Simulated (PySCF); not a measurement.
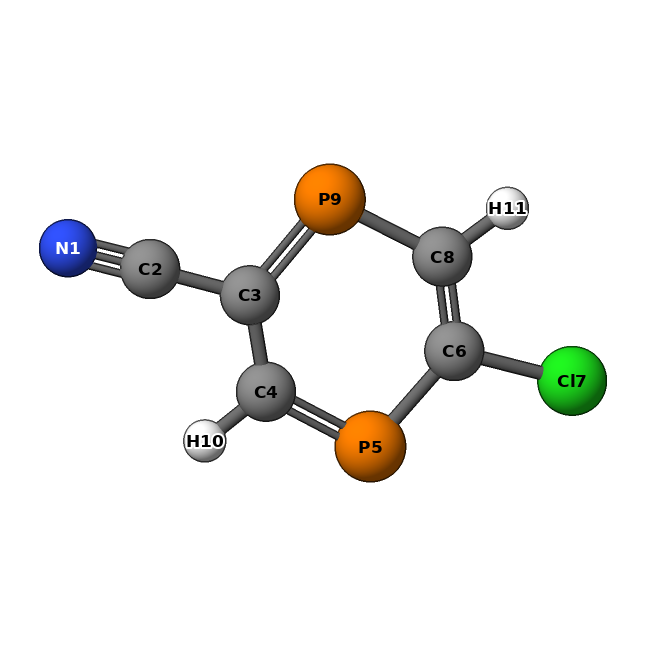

The questions are on isotropic NMR shieldings of the C atoms. Geometry: a frame of a GFN2-xTB molecular-dynamics simulation, not a minimum. Properties computed with GIAO PBE0/pcSseg-1 NMR shielding, non-relativistic, gas phase (PySCF 2.14.0).

Question: Which C atom is the most shielded (lowest chemical shift)?

Answer: C2 (57.4 ppm).

Question: Which C atom is the least shielded (highest chemical shift)?

Answer: C6 (0.2 ppm).

Question: How wide is the range of C shifts?

Answer: 57.2 ppm.

Give the isotropic NMR shieldings of the C atoms atom by atom.

| atom | σ (ppm) |
| --- | --- |
| C2 | 57.4 |
| C3 | 39.2 |
| C4 | 7.5 |
| C6 | 0.2 |
| C8 | 15.0 |

Cost: the PBE0/pcSseg-1 NMR shielding run behind this (11 atoms in its input) took 20 s of wall time on one thread (processor not recorded).
